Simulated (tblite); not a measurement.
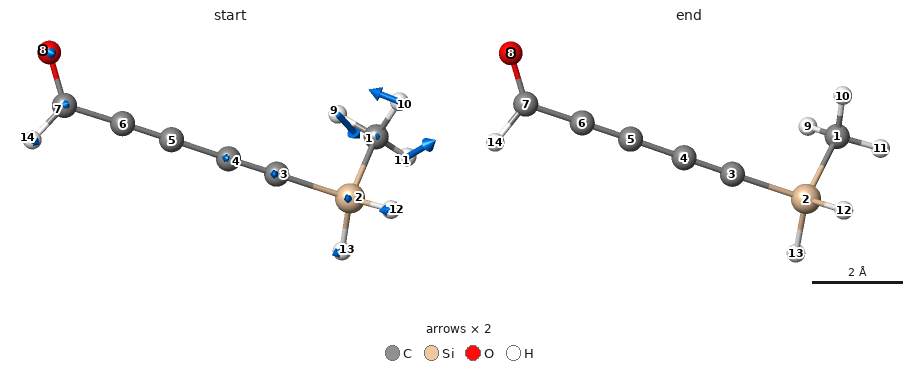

The structure of C₆H₆OSi before (left) and after (right) a relaxation, at one scale. The blue arrows give the displacements, magnified 2 times.

Style: ball-and-stick. Shown at a tilt.

Computed with tblite, GFN2-xTB geometry optimisation, gas phase. 

Describe what moved and what it gained.

Answer. The largest move after the best rigid fit is that of H9, 0.51 Å. By element the largest moves are H 0.51 Å, O 0.12 Å, Si 0.08 Å, C 0.08 Å. Among the contacts that change: C4–C5 1.421 → 1.352 Å, C7–O8 1.242 → 1.204 Å, C1–Si2 1.863 → 1.897 Å, C7–H14 1.081 → 1.111 Å. Among the angles between lasting bonds that change: C6–C7–H14 117.7° → 112.2°, H9–C1–H11 111.9° → 107.6°, Si2–C1–H11 106.9° → 111.0°. Among other motions, groups turn about C1–Si2 by about 25°. The energy falls by 28.7 kJ/mol in 82 geometry steps.

Run time: the GFN2-xTB geometry optimisation behind this (14 atoms in its input) needed 0.52 s of wall time on one thread of Arm Neoverse V1, with a peak memory of 0.18 GiB. The host was shared, so the time is rough.
